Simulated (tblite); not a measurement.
## C5H4P (charge −1): geometry relaxation (part 1 of 4)

C5H4P, charge −1, SMILES C#CC[P-]C#C, computed with GFN2-xTB geometry optimisation, gas phase (tblite 0.8.0).

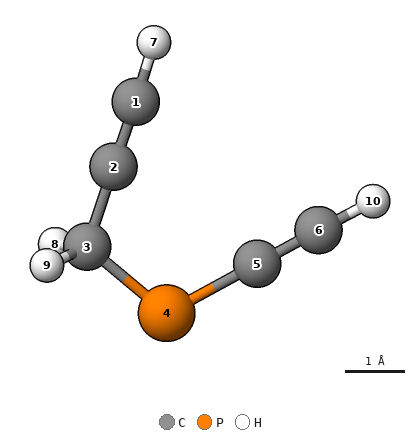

Figure 1. The starting structure (ball-and-stick view, seen at a tilt; atoms are numbered from 1 in the order of the input). Bond lengths as drawn: C–C 1.20 to 1.47 Å, C–H 1.06 to 1.11 Å and C–P 1.78 to 1.79 Å.

### The input
```
{"job": {"kind": "relax", "xc": "GFN2-xTB", "basis": "xTB"}, "charge": -1, "multiplicity": 1}
C     -1.355500     1.237700     0.448200
C     -1.197000     0.184200    -0.095300
C     -0.986300    -1.108700    -0.752900
P      0.749300    -1.507900    -0.928300
C      1.763000    -0.211200    -0.255900
C      2.448900     0.673600     0.188400
H     -1.531100     2.193500     0.912100
H     -1.414600    -0.990900    -1.770400
H     -1.535300    -1.908300    -0.205600
H      3.067500     1.442800     0.584300
```

The first line tells a small driver script what to run in tblite; the rest is the geometry in Å.

Run on 1 CPU thread, shared host.

Run as:
```bash
OMP_NUM_THREADS=1 python <driver script> task.json out
```

### Output
```
step      E/eV     max force
  0    -415.38584    3.505
  1    -415.55021    3.221
  2    -415.65620    2.665
  3    -415.68733    1.299
  4    -415.69351    2.098
  5    -415.71614    0.519
  6    -415.72613    0.359
  7    -415.73441    0.365
  8    -415.73758    0.178
  9    -415.74097    0.187
 10    -415.74421    0.257
 11    -415.74620    0.175
 12    -415.74695    0.073
 13    -415.74729    0.053
 14    -415.74758    0.077
 15    -415.74783    0.060
 16    -415.74811    0.060
 17    -415.74856    0.079
 18    -415.74918    0.132
 19    -415.74977    0.121
 20    -415.75010    0.052
 21    -415.75028    0.036
 22    -415.75048    0.071
 23    -415.75083    0.111
 24    -415.75122    0.101
 25    -415.75148    0.045
 26    -415.75164    0.041
 27    -415.75176    0.051
 28    -415.75191    0.068
 29    -415.75207    0.053
 30    -415.75221    0.058
 31    -415.75238    0.063
 32    -415.75265    0.099
 33    -415.75315    0.156
 34    -415.75382    0.170
 35    -415.75435    0.120
 36    -415.75459    0.038
 37    -415.75468    0.026
 38    -415.75478    0.060
 39    -415.75501    0.108
 40    -415.75537    0.139
 41    -415.75579    0.120
 42    -415.75610    0.058
 43    -415.75632    0.037
 44    -415.75651    0.071
 45    -415.75674    0.098
 46    -415.75702    0.104
 47    -415.75734    0.075
 48    -415.75773    0.056
 49    -415.75814    0.081
 50    -415.75854    0.109
 51    -415.75904    0.130
 52    -415.75961    0.083
 53    -415.76013    0.100
 54    -415.76072    0.085
 55    -415.76131    0.085
 56    -415.76185    0.088
 57    -415.76269    0.113
 58    -415.76477    0.197
 59    -415.76798    0.439
 60    -415.77351    0.831
 61    -415.77990    0.291
 62    -415.78363    0.599
 63    -415.76632    0.998
 64    -415.79228    0.222
 65    -415.79613    0.194
 66    -415.79106    0.760
 67    -415.80346    0.192
 68    -415.80687    0.186
 69    -415.81123    0.598
 70    -415.81856    0.208
 71    -415.82347    0.202
 72    -415.83559    0.273
 73    -415.84055    0.169
 74    -415.84224    0.553
 75    -415.84337    0.325
 76    -415.84542    0.097
 77    -415.84650    0.142
 78    -415.84782    0.177
 79    -415.84851    0.163
 80    -415.84904    0.195
 81    -415.84967    0.196
 82    -415.85052    0.145
 83    -415.85131    0.128
 84    -415.85181    0.086
 85    -415.85205    0.073
 86    -415.85223    0.070
 87    -415.85240    0.039
 88    -415.85251    0.037
 89    -415.85256    0.037
 90    -415.85259    0.035
 91    -415.85264    0.025
 92    -415.85267    0.020
 93    -415.85272    0.034
 94    -415.85278    0.029
 95    -415.85284    0.034
 96    -415.85287    0.013
 97    -415.85289    0.010
 98    -415.85289    0.012
 99    -415.85290    0.018
100    -415.85292    0.021
101    -415.85294    0.023
102    -415.85295    0.013
103    -415.85296    0.012
104    -415.85298    0.012
105    -415.85299    0.014
106    -415.85301    0.014
107    -415.85301    0.010
```

### Trajectory as extended XYZ (Å, eV, eV/Å), 77 of the 108 frames kept, from step=0 to step=107
```
10
Properties=species:S:1:pos:R:3:forces:R:3 step=0 energy=-415.38584
C    -1.3555    1.2377    0.4482   -0.2690   1.0870   0.5140
C    -1.1970    0.1842   -0.0953   -0.1950  -0.9440  -0.2510
C    -0.9863   -1.1087   -0.7529   -2.0020   1.9670   0.6370
P     0.7493   -1.5079   -0.9283    3.4000  -0.8230  -0.2220
C     1.7630   -0.2112   -0.2559   -1.5580  -0.7530  -0.3900
C     2.4489    0.6736    0.1884    0.4650   0.6020   0.3040
H    -1.5311    2.1935    0.9121    0.2530  -0.8260  -0.3910
H    -1.4146   -0.9909   -1.7704   -0.1230  -0.2800   0.1840
H    -1.5353   -1.9083   -0.2056    0.1780   0.2890  -0.2250
H     3.0675    1.4428    0.5843   -0.1500  -0.3180  -0.1600
10
Properties=species:S:1:pos:R:3:forces:R:3 step=1 energy=-415.55021
C    -1.3594    1.2532    0.4555    0.2890  -2.4910  -1.2870
C    -1.1998    0.1707   -0.0989   -0.7300   2.7140   1.5730
C    -1.0149   -1.0806   -0.7438   -0.4330   0.3340  -0.0100
P     0.7979   -1.5197   -0.9315    1.4320  -0.6790  -0.2090
C     1.7408   -0.2220   -0.2615    0.7390   1.8680   0.9290
C     2.4556    0.6822    0.1927   -1.6100  -2.0550  -1.0400
H    -1.5275    2.1817    0.9065    0.0910   0.0990   0.0630
H    -1.4163   -0.9949   -1.7677   -0.0990  -0.1990   0.0990
H    -1.5327   -1.9042   -0.2088    0.1720   0.3020  -0.1800
H     3.0653    1.4382    0.5820    0.1480   0.1070   0.0620
10
Properties=species:S:1:pos:R:3:forces:R:3 step=3 energy=-415.68733
C    -1.3620    1.2506    0.4532    0.0510  -0.8490  -0.4390
C    -1.2130    0.1826   -0.0865   -0.3410   0.8190   0.5110
C    -1.0337   -1.0598   -0.7394    0.5700  -0.1980  -0.1760
P     0.8523   -1.5411   -0.9376    0.1270  -0.1700  -0.0050
C     1.7302   -0.2029   -0.2523   -1.0270  -0.7050  -0.3700
C     2.4415    0.6635    0.1832    0.7880   0.9130   0.4630
H    -1.5222    2.1735    0.9032    0.0350   0.3580   0.2030
H    -1.4201   -1.0010   -1.7640   -0.0670  -0.0630   0.0190
H    -1.5271   -1.8933   -0.2144    0.1160   0.2090  -0.0460
H     3.0628    1.4326    0.5793   -0.2530  -0.3150  -0.1590
10
Properties=species:S:1:pos:R:3:forces:R:3 step=4 energy=-415.69351
C    -1.3633    1.2510    0.4532   -0.0090  -0.4260  -0.2280
C    -1.2176    0.1848   -0.0838   -0.1530   0.1770   0.1580
C    -1.0178   -1.0686   -0.7442    0.2070   0.3500   0.0350
P     0.8473   -1.5442   -0.9379    0.3010  -0.2060  -0.0200
C     1.7187   -0.2079   -0.2550    0.5210   1.1590   0.5690
C     2.4510    0.6741    0.1886   -1.2130  -1.5270  -0.7740
H    -1.5213    2.1787    0.9062    0.0460   0.1720   0.1140
H    -1.4214   -1.0015   -1.7638   -0.0240  -0.0790   0.0350
H    -1.5250   -1.8888   -0.2152    0.1120   0.1150  -0.0290
H     3.0582    1.4271    0.5765    0.2130   0.2640   0.1400
10
Properties=species:S:1:pos:R:3:forces:R:3 step=6 energy=-415.72613
C    -1.3664    1.2500    0.4520   -0.0640   0.0320   0.0030
C    -1.2246    0.1845   -0.0805   -0.0180   0.0160   0.0150
C    -1.0105   -1.0591   -0.7443    0.2260  -0.0030  -0.0510
P     0.8655   -1.5539   -0.9390   -0.0160  -0.0420   0.0380
C     1.7066   -0.1984   -0.2509   -0.3480  -0.0720  -0.0510
C     2.4421    0.6614    0.1822    0.0760   0.0450   0.0230
H    -1.5181    2.1814    0.9089    0.0440   0.0300   0.0510
H    -1.4229   -1.0048   -1.7618    0.0400  -0.0240   0.0310
H    -1.5194   -1.8813   -0.2174    0.1510   0.1030  -0.0170
H     3.0567    1.4250    0.5755   -0.0910  -0.0840  -0.0420
10
Properties=species:S:1:pos:R:3:forces:R:3 step=7 energy=-415.73441
C    -1.3706    1.2517    0.4521   -0.0540   0.0690   0.0250
C    -1.2306    0.1844   -0.0778    0.1140   0.0120  -0.0460
C    -0.9957   -1.0560   -0.7471    0.0330  -0.0050  -0.0160
P     0.8746   -1.5621   -0.9389   -0.1240   0.0370   0.0580
C     1.6889   -0.1932   -0.2491   -0.3080  -0.1690  -0.0990
C     2.4390    0.6549    0.1789    0.1710   0.1660   0.0850
H    -1.5147    2.1849    0.9125    0.0250  -0.0460   0.0180
H    -1.4232   -1.0077   -1.7597    0.0990   0.0070   0.0140
H    -1.5113   -1.8727   -0.2195    0.1610   0.0270   0.0120
H     3.0523    1.4203    0.5732   -0.1170  -0.0980  -0.0510
10
Properties=species:S:1:pos:R:3:forces:R:3 step=8 energy=-415.73758
C    -1.3733    1.2528    0.4521   -0.0390   0.0340   0.0090
C    -1.2314    0.1850   -0.0771    0.1600   0.0360  -0.0560
C    -0.9880   -1.0546   -0.7487   -0.0620   0.0250   0.0110
P     0.8762   -1.5653   -0.9379   -0.1310   0.0480   0.0530
C     1.6779   -0.1909   -0.2486   -0.1590  -0.0650  -0.0450
C     2.4379    0.6515    0.1772    0.0630   0.0500   0.0260
H    -1.5128    2.1861    0.9146    0.0120  -0.0610   0.0110
H    -1.4216   -1.0088   -1.7586    0.1110   0.0200  -0.0090
H    -1.5049   -1.8683   -0.2202    0.1420  -0.0210   0.0340
H     3.0489    1.4171    0.5717   -0.0960  -0.0650  -0.0350
10
Properties=species:S:1:pos:R:3:forces:R:3 step=10 energy=-415.74421
C    -1.3802    1.2546    0.4516   -0.0010  -0.0410  -0.0230
C    -1.2217    0.1898   -0.0794    0.1300   0.0800  -0.0310
C    -0.9782   -1.0499   -0.7504   -0.1150   0.0420   0.0310
P     0.8696   -1.5679   -0.9327   -0.0150  -0.0180   0.0050
C     1.6527   -0.1861   -0.2482    0.1190   0.1390   0.0630
C     2.4344    0.6425    0.1728   -0.1660  -0.1750  -0.0890
H    -1.5089    2.1852    0.9198   -0.0080  -0.0150   0.0260
H    -1.4116   -1.0093   -1.7580    0.0520   0.0320  -0.0690
H    -1.4849   -1.8631   -0.2183    0.0230  -0.0770   0.0750
H     3.0376    1.4091    0.5675   -0.0180   0.0330   0.0130
10
Properties=species:S:1:pos:R:3:forces:R:3 step=11 energy=-415.74620
C    -1.3823    1.2549    0.4512    0.0050  -0.0270  -0.0140
C    -1.2140    0.1930   -0.0816    0.0710   0.0580  -0.0180
C    -0.9791   -1.0479   -0.7501   -0.0540   0.0030   0.0090
P     0.8651   -1.5677   -0.9305    0.0400  -0.0520  -0.0160
C     1.6461   -0.1848   -0.2483    0.0920   0.0930   0.0410
C     2.4323    0.6391    0.1711   -0.1210  -0.1130  -0.0580
H    -1.5081    2.1837    0.9217   -0.0080   0.0180   0.0360
H    -1.4064   -1.0084   -1.7596    0.0100   0.0250  -0.0630
H    -1.4778   -1.8641   -0.2156   -0.0280  -0.0480   0.0660
H     3.0331    1.4069    0.5663   -0.0070   0.0430   0.0170
10
Properties=species:S:1:pos:R:3:forces:R:3 step=13 energy=-415.74729
C    -1.3831    1.2551    0.4512    0.0020   0.0160   0.0090
C    -1.2071    0.1960   -0.0840    0.0220   0.0020  -0.0180
C    -0.9824   -1.0477   -0.7497    0.0240  -0.0290  -0.0160
P     0.8644   -1.5692   -0.9300    0.0310  -0.0400  -0.0110
C     1.6447   -0.1845   -0.2487   -0.0230  -0.0410  -0.0240
C     2.4302    0.6376    0.1704    0.0130   0.0390   0.0200
H    -1.5081    2.1832    0.9238    0.0020   0.0120   0.0270
H    -1.4036   -1.0067   -1.7627   -0.0080   0.0070  -0.0100
H    -1.4762   -1.8665   -0.2117   -0.0360   0.0200   0.0230
H     3.0302    1.4073    0.5661   -0.0270   0.0140   0.0010
10
Properties=species:S:1:pos:R:3:forces:R:3 step=14 energy=-415.74758
C    -1.3832    1.2555    0.4513    0.0050   0.0130   0.0080
C    -1.2047    0.1971   -0.0851    0.0140  -0.0080  -0.0150
C    -0.9826   -1.0483   -0.7501    0.0340  -0.0170  -0.0120
P     0.8657   -1.5713   -0.9303    0.0090  -0.0190  -0.0020
C     1.6441   -0.1848   -0.2491   -0.0310  -0.0620  -0.0340
C     2.4291    0.6374    0.1703    0.0290   0.0580   0.0290
H    -1.5080    2.1837    0.9253    0.0060  -0.0090   0.0130
H    -1.4032   -1.0061   -1.7640   -0.0030  -0.0040   0.0160
H    -1.4770   -1.8665   -0.2099   -0.0260   0.0440   0.0000
H     3.0286    1.4079    0.5662   -0.0360   0.0040  -0.0050
10
Properties=species:S:1:pos:R:3:forces:R:3 step=15 energy=-415.74783
C    -1.3833    1.2558    0.4514    0.0100   0.0000   0.0020
C    -1.2025    0.1981   -0.0861    0.0120  -0.0080  -0.0100
C    -0.9818   -1.0490   -0.7506    0.0290   0.0050  -0.0020
P     0.8671   -1.5736   -0.9307   -0.0100  -0.0020   0.0060
C     1.6432   -0.1853   -0.2497   -0.0100  -0.0530  -0.0270
C     2.4280    0.6374    0.1702    0.0140   0.0410   0.0210
H    -1.5078    2.1839    0.9270    0.0090  -0.0280   0.0010
H    -1.4028   -1.0057   -1.7648    0.0020  -0.0120   0.0300
H    -1.4779   -1.8656   -0.2083   -0.0160   0.0540  -0.0150
H     3.0267    1.4086    0.5662   -0.0390   0.0020  -0.0060
10
Properties=species:S:1:pos:R:3:forces:R:3 step=17 energy=-415.74856
C    -1.3828    1.2560    0.4517    0.0250  -0.0360  -0.0140
C    -1.1949    0.2008   -0.0897    0.0080   0.0090   0.0090
C    -0.9774   -1.0499   -0.7520   -0.0030   0.0550   0.0210
P     0.8701   -1.5806   -0.9311   -0.0380   0.0190   0.0150
C     1.6417   -0.1885   -0.2522    0.0690   0.0110   0.0100
C     2.4232    0.6374    0.1702   -0.0610  -0.0440  -0.0230
H    -1.5064    2.1826    0.9319    0.0110  -0.0480  -0.0170
H    -1.4015   -1.0055   -1.7651    0.0140  -0.0220   0.0290
H    -1.4813   -1.8590   -0.2049    0.0070   0.0440  -0.0300
H     3.0181    1.4112    0.5658   -0.0320   0.0140  -0.0010
10
Properties=species:S:1:pos:R:3:forces:R:3 step=18 energy=-415.74918
C    -1.3815    1.2555    0.4517    0.0320  -0.0440  -0.0160
C    -1.1874    0.2033   -0.0930   -0.0010   0.0180   0.0220
C    -0.9735   -1.0496   -0.7528   -0.0230   0.0680   0.0260
P     0.8714   -1.5861   -0.9311   -0.0420   0.0160   0.0150
C     1.6419   -0.1924   -0.2549    0.0990   0.0430   0.0300
C     2.4181    0.6376    0.1702   -0.0920  -0.0840  -0.0430
H    -1.5049    2.1799    0.9359    0.0110  -0.0390  -0.0200
H    -1.3998   -1.0058   -1.7645    0.0180  -0.0230   0.0100
H    -1.4846   -1.8518   -0.2024    0.0210   0.0210  -0.0270
H     3.0091    1.4140    0.5655   -0.0230   0.0240   0.0020
10
Properties=species:S:1:pos:R:3:forces:R:3 step=20 energy=-415.75010
C    -1.3777    1.2541    0.4519    0.0270   0.0020   0.0100
C    -1.1754    0.2070   -0.0978   -0.0230   0.0030   0.0210
C    -0.9694   -1.0469   -0.7530   -0.0200   0.0220  -0.0030
P     0.8703   -1.5935   -0.9301   -0.0120  -0.0130   0.0070
C     1.6457   -0.2000   -0.2594    0.0390   0.0060   0.0150
C     2.4091    0.6380    0.1703   -0.0380  -0.0310  -0.0170
H    -1.5022    2.1740    0.9410    0.0090   0.0170   0.0000
H    -1.3962   -1.0071   -1.7636    0.0100  -0.0070  -0.0280
H    -1.4891   -1.8403   -0.1997    0.0270  -0.0190  -0.0060
H     2.9938    1.4194    0.5650   -0.0190   0.0210   0.0000
10
Properties=species:S:1:pos:R:3:forces:R:3 step=21 energy=-415.75028
C    -1.3764    1.2539    0.4522    0.0210   0.0220   0.0200
C    -1.1741    0.2074   -0.0980   -0.0270  -0.0060   0.0130
C    -0.9697   -1.0459   -0.7530   -0.0080  -0.0010  -0.0130
P     0.8693   -1.5944   -0.9297    0.0000  -0.0190   0.0050
C     1.6473   -0.2018   -0.2600   -0.0010  -0.0280  -0.0030
C     2.4075    0.6381    0.1703    0.0000   0.0120   0.0050
H    -1.5016    2.1733    0.9415    0.0100   0.0290   0.0070
H    -1.3954   -1.0075   -1.7640    0.0050  -0.0010  -0.0270
H    -1.4892   -1.8392   -0.1996    0.0220  -0.0210  -0.0030
H     2.9912    1.4207    0.5648   -0.0220   0.0130  -0.0040
10
Properties=species:S:1:pos:R:3:forces:R:3 step=23 energy=-415.75083
C    -1.3706    1.2548    0.4546    0.0080   0.0440   0.0290
C    -1.1727    0.2088   -0.0976   -0.0300  -0.0170  -0.0140
C    -0.9703   -1.0432   -0.7541    0.0200  -0.0440  -0.0190
P     0.8673   -1.5993   -0.9281    0.0200  -0.0170   0.0050
C     1.6522   -0.2086   -0.2619   -0.0700  -0.0760  -0.0310
C     2.4016    0.6386    0.1704    0.0620   0.0830   0.0410
H    -1.4989    2.1735    0.9439    0.0150   0.0350   0.0130
H    -1.3927   -1.0088   -1.7671   -0.0010   0.0180  -0.0010
H    -1.4880   -1.8369   -0.1996    0.0070  -0.0180  -0.0090
H     2.9809    1.4257    0.5641   -0.0300  -0.0090  -0.0140
10
Properties=species:S:1:pos:R:3:forces:R:3 step=24 energy=-415.75122
C    -1.3655    1.2561    0.4570    0.0050   0.0320   0.0190
C    -1.1719    0.2103   -0.0975   -0.0230  -0.0110  -0.0260
C    -0.9696   -1.0415   -0.7556    0.0250  -0.0470  -0.0070
P     0.8668   -1.6050   -0.9267    0.0220  -0.0070   0.0060
C     1.6551   -0.2148   -0.2636   -0.0690  -0.0610  -0.0260
C     2.3961    0.6390    0.1704    0.0560   0.0750   0.0370
H    -1.4959    2.1746    0.9469    0.0190   0.0220   0.0090
H    -1.3902   -1.0095   -1.7698   -0.0010   0.0300   0.0200
H    -1.4866   -1.8346   -0.1996   -0.0040  -0.0190  -0.0160
H     2.9706    1.4300    0.5632   -0.0290  -0.0140  -0.0160
10
Properties=species:S:1:pos:R:3:forces:R:3 step=25 energy=-415.75148
C    -1.3616    1.2573    0.4589    0.0060   0.0070   0.0040
C    -1.1715    0.2117   -0.0979   -0.0120  -0.0010  -0.0270
C    -0.9681   -1.0407   -0.7568    0.0170  -0.0280   0.0090
P     0.8672   -1.6099   -0.9256    0.0150   0.0020   0.0070
C     1.6560   -0.2193   -0.2648   -0.0380  -0.0210  -0.0070
C     2.3917    0.6391    0.1703    0.0220   0.0330   0.0150
H    -1.4931    2.1758    0.9495    0.0210   0.0040   0.0000
H    -1.3883   -1.0097   -1.7714    0.0010   0.0340   0.0300
H    -1.4853   -1.8328   -0.1998   -0.0120  -0.0220  -0.0200
H     2.9621    1.4331    0.5622   -0.0210  -0.0070  -0.0120
10
Properties=species:S:1:pos:R:3:forces:R:3 step=27 energy=-415.75176
C    -1.3588    1.2582    0.4602    0.0110  -0.0220  -0.0130
C    -1.1719    0.2129   -0.0993    0.0080   0.0040  -0.0030
C    -0.9658   -1.0411   -0.7571   -0.0070   0.0090   0.0210
P     0.8685   -1.6138   -0.9244   -0.0060   0.0040   0.0050
C     1.6545   -0.2218   -0.2652    0.0180   0.0360   0.0210
C     2.3883    0.6389    0.1700   -0.0330  -0.0340  -0.0190
H    -1.4898    2.1771    0.9515    0.0210  -0.0150  -0.0130
H    -1.3867   -1.0079   -1.7711    0.0050   0.0230   0.0170
H    -1.4845   -1.8328   -0.2010   -0.0140  -0.0210  -0.0160
H     2.9550    1.4349    0.5608   -0.0030   0.0170   0.0010
10
Properties=species:S:1:pos:R:3:forces:R:3 step=28 energy=-415.75191
C    -1.3571    1.2583    0.4606    0.0110  -0.0250  -0.0150
C    -1.1720    0.2133   -0.1003    0.0160  -0.0020   0.0160
C    -0.9651   -1.0415   -0.7565   -0.0150   0.0170   0.0150
P     0.8689   -1.6151   -0.9237   -0.0130   0.0000   0.0030
C     1.6539   -0.2228   -0.2651    0.0290   0.0490   0.0260
C     2.3868    0.6390    0.1699   -0.0430  -0.0460  -0.0250
H    -1.4876    2.1772    0.9519    0.0190  -0.0150  -0.0160
H    -1.3859   -1.0061   -1.7702    0.0060   0.0130   0.0020
H    -1.4848   -1.8338   -0.2022   -0.0140  -0.0130  -0.0120
H     2.9518    1.4361    0.5602    0.0040   0.0240   0.0040
10
Properties=species:S:1:pos:R:3:forces:R:3 step=30 energy=-415.75221
C    -1.3511    1.2579    0.4616    0.0030  -0.0070  -0.0060
C    -1.1709    0.2136   -0.1015    0.0230  -0.0260   0.0460
C    -0.9648   -1.0418   -0.7551   -0.0110   0.0000  -0.0120
P     0.8682   -1.6188   -0.9213   -0.0080  -0.0040   0.0050
C     1.6546   -0.2262   -0.2650   -0.0030   0.0220   0.0100
C     2.3818    0.6398    0.1698   -0.0120  -0.0040  -0.0050
H    -1.4809    2.1768    0.9522    0.0170   0.0010  -0.0110
H    -1.3833   -1.0015   -1.7689    0.0010  -0.0040  -0.0240
H    -1.4867   -1.8364   -0.2057   -0.0130   0.0080  -0.0040
H     2.9420    1.4413    0.5586    0.0030   0.0140   0.0010
10
Properties=species:S:1:pos:R:3:forces:R:3 step=31 energy=-415.75238
C    -1.3471    1.2576    0.4621   -0.0020   0.0080   0.0020
C    -1.1695    0.2131   -0.1009    0.0220  -0.0360   0.0470
C    -0.9651   -1.0418   -0.7547   -0.0020  -0.0170  -0.0240
P     0.8673   -1.6212   -0.9198    0.0010  -0.0010   0.0090
C     1.6555   -0.2284   -0.2651   -0.0330  -0.0070  -0.0070
C     2.3784    0.6405    0.1698    0.0170   0.0340   0.0140
H    -1.4766    2.1765    0.9523    0.0170   0.0100  -0.0050
H    -1.3816   -0.9991   -1.7691   -0.0020  -0.0060  -0.0290
H    -1.4882   -1.8374   -0.2077   -0.0140   0.0160  -0.0020
H     2.9359    1.4450    0.5577   -0.0030   0.0000  -0.0050
```

The GFN2-xTB geometry optimisation behind this (10 atoms in its input) took 0.5 s on one thread of Arm Neoverse V1, with a peak memory of 0.18 GiB. The machine was shared with other jobs.
